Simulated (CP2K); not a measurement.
# BLYP-D3(BJ)/DZVP-MOLOPT-SR-GTH (core potential) run of C2H4FGa (SMILES C=[CH][GaH][F])

What is the vertical ionisation energy of C2H4FGa at BLYP-D3(BJ)/DZVP-MOLOPT-SR-GTH (core potential)? 

The results are computed with CP2K 2026.2.

1 further run of the same task is left out (set aside as unsound or not needed). Runs told in other sessions of the task aren't counted.

## Step 1: The molecule

The species is C2H4FGa (8 atoms), meant as a singlet with charge 0. SMILES: `C=[CH][GaH][F]`. The coordinates come from a PBE0-D4/def2-TZVP relaxation. This is one conformer, not always the lowest.

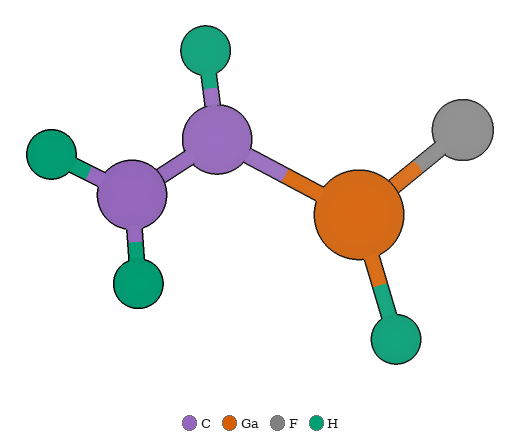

The structure, seen from a chosen angle (carbon purple, gallium orange, fluorine grey, hydrogen teal).

## Step 2: The energy at BLYP-D3(BJ)/DZVP-MOLOPT-SR-GTH (core potential)

File mol.inp:

```
&GLOBAL
   PROJECT mol
   RUN_TYPE ENERGY
   PRINT_LEVEL MEDIUM
&END GLOBAL

&FORCE_EVAL
   METHOD QUICKSTEP
   &DFT
      BASIS_SET_FILE_NAME BASIS_MOLOPT
      POTENTIAL_FILE_NAME GTH_POTENTIALS
      &QS
         METHOD GPW
         EPS_DEFAULT 1.0E-10
      &END QS
      &MGRID
         CUTOFF 400
         REL_CUTOFF 50
         NGRIDS 4
      &END MGRID
      &POISSON
         PERIODIC NONE
         POISSON_SOLVER MULTIPOLE
      &END POISSON
      &SCF
         SCF_GUESS ATOMIC
         EPS_SCF 1.0E-06
         MAX_SCF 100
         ADDED_MOS 5
         &DIAGONALIZATION
            ALGORITHM STANDARD
         &END DIAGONALIZATION
         &MIXING
            METHOD BROYDEN_MIXING
            ALPHA 0.3
            NBUFFER 8
         &END MIXING
      &END SCF
      &XC
         &XC_FUNCTIONAL BLYP
         &END XC_FUNCTIONAL
         &VDW_POTENTIAL
            POTENTIAL_TYPE PAIR_POTENTIAL
            &PAIR_POTENTIAL
               TYPE DFTD3(BJ)
               PARAMETER_FILE_NAME dftd3.dat
               REFERENCE_FUNCTIONAL BLYP
               R_CUTOFF 15
            &END PAIR_POTENTIAL
         &END VDW_POTENTIAL
      &END XC
      &PRINT
         &MOMENTS
            PERIODIC F
            REFERENCE COM
            MAX_MOMENT 1
         &END MOMENTS
         &MO ON
            ENERGIES T
            OCCUPATION_NUMBERS T
            NDIGITS 6
            &EACH
               QS_SCF 0
            &END EACH
            ADD_LAST NUMERIC
         &END MO
         &HIRSHFELD OFF
         &END HIRSHFELD
      &END PRINT
   &END DFT
   &SUBSYS
      &CELL
         ABC 10.9 11.7 7.4
         PERIODIC NONE
      &END CELL
      &COORD
         C      4.438700     7.114850     3.762000
         C      5.618400     6.508950     3.636100
         Ga     5.757500     4.579250     3.693500
         F      7.386300     3.933350     3.501500
         H      3.513700     6.559950     3.901200
         H      4.334700     8.197250     3.732700
         H      6.508100     7.119050     3.498800
         H      4.648900     3.502750     3.883100
      &END COORD
      &KIND C
         BASIS_SET DZVP-MOLOPT-SR-GTH-q4
         POTENTIAL GTH-BLYP-q4
      &END KIND
      &KIND Ga
         BASIS_SET DZVP-MOLOPT-SR-GTH-q13
         POTENTIAL GTH-BLYP-q13
      &END KIND
      &KIND F
         BASIS_SET DZVP-MOLOPT-SR-GTH-q7
         POTENTIAL GTH-BLYP-q7
      &END KIND
      &KIND H
         BASIS_SET DZVP-MOLOPT-SR-GTH-q1
         POTENTIAL GTH-BLYP-q1
      &END KIND
   &END SUBSYS
&END FORCE_EVAL
```

The run is started by

```bash
$ OMP_NUM_THREADS=1 cp2k.psmp -i mol.inp > mol.out 2>&1
```

What it wrote:

```text
CP2K| version string:                                       CP2K version 2026.2
 CP2K| Input file name                                                   mol.inp

 GLOBAL| Basis set file name                                        BASIS_MOLOPT
 GLOBAL| Potential file name                                      GTH_POTENTIALS
 GLOBAL| Coordinate file name                                      __STD_INPUT__
 GLOBAL| Method name                                                        CP2K
 GLOBAL| Project name                                                        mol
 GLOBAL| Run type                                                         ENERGY
 GLOBAL| FFT library                                                       FFTW3
 GLOBAL| Diagonalization library                                       ScaLAPACK
 GLOBAL| Global print level                                               MEDIUM
 GLOBAL| Total number of message passing processes                             1
 GLOBAL| Number of threads for this process                                    1
 GLOBAL| CPU model name                                                  UNKNOWN

 CELL| Volume [angstrom^3]:                                           943.722000
 CELL| Vector a [angstrom]:      10.900     0.000     0.000   |a| =    10.900000
 CELL| Vector b [angstrom]:       0.000    11.700     0.000   |b| =    11.700000
 CELL| Vector c [angstrom]:       0.000     0.000     7.400   |c| =     7.400000
 CELL| Angle (b,c), alpha [degree]:                                    90.000000
 CELL| Angle (a,c), beta  [degree]:                                    90.000000
 CELL| Angle (a,b), gamma [degree]:                                    90.000000
 CELL| Numerically orthorhombic:                                             YES
 CELL| Periodicity                                                          NONE

 GENERATE|  Preliminary Number of Bonds generated:                             0
 GENERATE|  Achieved consistency in connectivity generation.

 PW_GRID| Information for grid number                                          1
 PW_GRID| Cutoff [a.u.]                                                     23.3
 PW_GRID| spherical cutoff:                                                   NO
 PW_GRID|   Bounds   1              0      49                Points:          50
 PW_GRID|   Bounds   2              0      49                Points:          50
 PW_GRID|   Bounds   3              0      49                Points:          50
 PW_GRID| Volume element (a.u.^3)  0.5095E-01     Volume (a.u.^3)      6368.5518
 PW_GRID| Grid span                                                    HALFSPACE

 DFT| Spin restricted Kohn-Sham (RKS) calculation                            RKS
 DFT| Multiplicity                                                             1
 DFT| Number of spin states                                                    1
 DFT| Charge                                                                   0
 DFT| Self-interaction correction (SIC)                                       NO
 DFT| Cutoffs: density                                              1.000000E-10
 DFT|          gradient                                             1.000000E-10
 DFT|          tau                                                  1.000000E-10
 DFT|          cutoff_smoothing_range                               0.000000E+00
 DFT| XC density smoothing                                                  NONE
 DFT| XC derivatives                                                          PW

 FUNCTIONAL| BECKE88:
 FUNCTIONAL| LYP:

 vdW POTENTIAL|                                                   Pair Potential
 vdW POTENTIAL|          DFT-D3 (Version 3.1)
 vdW POTENTIAL|          Potential Form: S. Grimme et al, JCP 132: 154104 (2010)
 vdW POTENTIAL|          BJ Damping: S. Grimme et al, JCC 32: 1456 (2011)
 vdW POTENTIAL|          Cutoff Radius [Bohr]:                             28.35
 vdW POTENTIAL|          s6 Scaling Factor:                               1.0000
 vdW POTENTIAL|          a1 Damping Factor:                               0.4298
 vdW POTENTIAL|          s8 Scaling Factor:                               2.6996
 vdW POTENTIAL|          a2 Damping Factor:                               4.2359
 vdW POTENTIAL|          Cutoff for CN calculation:                   0.1000E-05

 QS| Method:                                                                 GPW
 QS| Density plane wave grid type                        NON-SPHERICAL FULLSPACE
 QS| Number of grid levels:                                                    4
 QS| Density cutoff [a.u.]:                                                200.0
 QS| Multi grid cutoff [a.u.]: 1) grid level                               200.0
 QS|                           2) grid level                                66.7
 QS|                           3) grid level                                22.2
 QS|                           4) grid level                                 7.4
 QS| Grid level progression factor:                                          3.0
 QS| Relative density cutoff [a.u.]:                                        25.0
 QS| Interaction thresholds: eps_pgf_orb:                                1.0E-05
 QS|                         eps_filter_matrix:                          0.0E+00
 QS|                         eps_core_charge:                            1.0E-12
 QS|                         eps_rho_gspace:                             1.0E-10
 QS|                         eps_rho_rspace:                             1.0E-10
 QS|                         eps_gvg_rspace:                             1.0E-05
[... 160 lines left out ...]
  Step     Update method      Time    Convergence         Total energy    Change
[... 3 lines left out ...]
  Decoupling Energy:                                              -0.0001520511
[... 3 lines left out ...]
  Decoupling Energy:                                              -0.0001301428
[... 3 lines left out ...]
  Decoupling Energy:                                              -0.0000916186
[... 3 lines left out ...]
  Decoupling Energy:                                              -0.0000376781
[... 3 lines left out ...]
  Decoupling Energy:                                              -0.0000171945
[... 3 lines left out ...]
  Decoupling Energy:                                              -0.0000153830
[... 3 lines left out ...]
  Decoupling Energy:                                              -0.0000153343
[... 3 lines left out ...]
  Decoupling Energy:                                              -0.0000151452
[... 3 lines left out ...]
  Decoupling Energy:                                              -0.0000148381
[... 3 lines left out ...]
  Decoupling Energy:                                              -0.0000147462
[... 3 lines left out ...]
  Decoupling Energy:                                              -0.0000147468
[... 3 lines left out ...]
  Decoupling Energy:                                              -0.0000147682
[... 3 lines left out ...]
  Decoupling Energy:                                              -0.0000147577
[... 3 lines left out ...]
  Decoupling Energy:                                              -0.0000147847
[... 3 lines left out ...]
  Decoupling Energy:                                              -0.0000147954
[... 3 lines left out ...]
  Decoupling Energy:                                              -0.0000148105
[... 3 lines left out ...]
  Decoupling Energy:                                              -0.0000148254
[... 3 lines left out ...]
  Decoupling Energy:                                              -0.0000148179
[... 3 lines left out ...]
  Decoupling Energy:                                              -0.0000148075
[... 3 lines left out ...]
  Decoupling Energy:                                              -0.0000148078
[... 3 lines left out ...]
  Decoupling Energy:                                              -0.0000148093
[... 3 lines left out ...]
  Decoupling Energy:                                              -0.0000148154
[... 3 lines left out ...]
  Decoupling Energy:                                              -0.0000148089
[... 3 lines left out ...]
  Decoupling Energy:                                              -0.0000147997
[... 3 lines left out ...]
  Decoupling Energy:                                              -0.0000148126
[... 3 lines left out ...]
  Decoupling Energy:                                              -0.0000148192
[... 3 lines left out ...]
  Decoupling Energy:                                              -0.0000148191
[... 3 lines left out ...]
  Decoupling Energy:                                              -0.0000148204
[... 3 lines left out ...]
  Decoupling Energy:                                              -0.0000148188
[... 3 lines left out ...]
  Decoupling Energy:                                              -0.0000148203
[... 2 lines left out ...]
  *** SCF run converged in    60 steps ***

  Electronic density on regular grids:        -32.0000001807       -0.0000001807
  Core density on regular grids:               31.9999999979       -0.0000000021
  Total charge density on r-space grids:       -0.0000001827
  Total charge density g-space grids:          -0.0000001827

  Overlap energy of the core charge distribution:               0.00000200880574
  Self energy of the core charge distribution:               -194.27787679406123
  Core Hamiltonian energy:                                     57.86062646241827
  Hartree energy:                                              43.74060556026033
  Exchange-correlation energy:                                -19.65690749011564
  Dispersion energy:                                           -0.01038939124560

  Total energy:                                              -112.34393964393814

 MO| EIGENVALUES AND OCCUPATION NUMBERS
 MO|
 MO|  Index      Eigenvalue [a.u.]        Eigenvalue [eV]             Occupation
 MO|      1              -1.009800             -27.478044               2.000000
 MO|      2              -0.713339             -19.410928               2.000000
 MO|      3              -0.706730             -19.231113               2.000000
[... 17 lines of this table left out ...]
 MO|     21               0.122748               3.340149               0.000000
 MO| Sum:                                                              32.000000
 MO| E(Fermi):           -0.255490 a.u.         -6.952237 eV
 MO| Band gap:            0.162245 a.u.          4.414911 eV

 !-----------------------------------------------------------------------------!
                     Mulliken Population Analysis

 #  Atom  Element  Kind  Atomic population                           Net charge
       1     C        1          4.064173                             -0.064173
       2     C        1          4.050689                             -0.050689
       3     Ga       2         12.731161                              0.268839
[... 4 lines of this table left out ...]
       8     H        4          0.910978                              0.089022
 # Total charge                             32.000000                 -0.000000

 !-----------------------------------------------------------------------------!

 ELECTRIC/MAGNETIC MOMENTS
  Reference Point [Bohr]             11.03185369      9.43803885      6.92677549
  Charges
    Electronic=    -32.00000000    Core=    32.00000000    Total=    -0.00000000
  Dipoles are based on the traditional operator.
  Dipole moment [Debye]
    X= -0.2389657E+01 Y=  0.1921544E+01 Z=  0.2357412E+00  Total=      3.0754455

 ENERGY| Total FORCE_EVAL ( QS ) energy [hartree]           -112.343939643938143

 MEMORY| Estimated peak process memory [MiB]                                1338

 -------------------------------------------------------------------------------
 ----                             MULTIGRID INFO                            ----
 -------------------------------------------------------------------------------
 count for grid        1:          27563          cutoff [a.u.]          200.00
 count for grid        2:          10613          cutoff [a.u.]           66.67
 count for grid        3:           7377          cutoff [a.u.]           22.22
 count for grid        4:           1453          cutoff [a.u.]            7.41
 total gridlevel count  :          47006

 -------------------------------------------------------------------------------
 -                                                                             -
 -                                T I M I N G                                  -
 -                                                                             -
 -------------------------------------------------------------------------------
 SUBROUTINE                       CALLS  ASD         SELF TIME        TOTAL TIME
                                MAXIMUM       AVERAGE  MAXIMUM  AVERAGE  MAXIMUM
 CP2K                                 1  1.0    0.014    0.014   64.902   64.902
 qs_energies                          1  2.0    0.000    0.000   64.517   64.517
 scf_env_do_scf                       1  3.0    0.000    0.000   64.152   64.152
 scf_env_do_scf_inner_loop           60  4.0    0.004    0.004   64.152   64.152
 qs_ks_update_qs_env                 60  5.0    0.000    0.000   43.514   43.514
 rebuild_ks_matrix                   60  6.0    0.000    0.000   43.510   43.510
 qs_ks_build_kohn_sham_matrix        60  7.0    0.006    0.006   43.510   43.510
 fft_wrap_pw1pw2                   1085 10.1    0.016    0.016   38.660   38.660
 fft_wrap_pw1pw2_200                722 11.4    0.146    0.146   37.528   37.528
 qs_vxc_create                       60  8.0    0.001    0.001   31.183   31.183
 xc_vxc_pw_create                    60  9.0    0.484    0.484   31.182   31.182
 fft3d_s                           1086 12.1   26.985   26.985   26.995   26.995
 xc_pw_derive                       360 11.0    0.002    0.002   20.879   20.879
 xc_pw_divergence                    60 10.0    0.001    0.001   15.283   15.283
 xc_rho_set_and_dset_create          60 10.0    1.742    1.742   15.258   15.258
 -------------------------------------------------------------------------------

 -------------------------------------------------------------------------------
```

Wall time 65 s (1 thread of Arm Neoverse V1, shared host); peak memory 1.3 GiB.

(Continued in part 2 of 2.)
